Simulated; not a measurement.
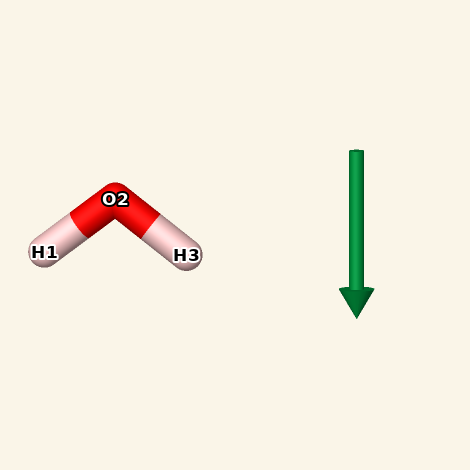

The arrow beside the molecule shows the direction of the dipole moment, from the negative to the positive end (its length means nothing). Computed geometry: PBE0-D4/def2-TZVP optimisation. Properties computed with RKS PBE0-D4/def2-TZVP.

### Estimate the dipole moment.

2.07 D; it points from the side of O2 to the side of H1, H3 (the outermost atoms at the two ends).

Run time: the PBE0-D4/def2-TZVP relaxation behind this (3 atoms in its input) took 0.3 s of wall time on 4 threads of AMD EPYC 9R45. The host was shared, so the time is rough. The program was a development build.
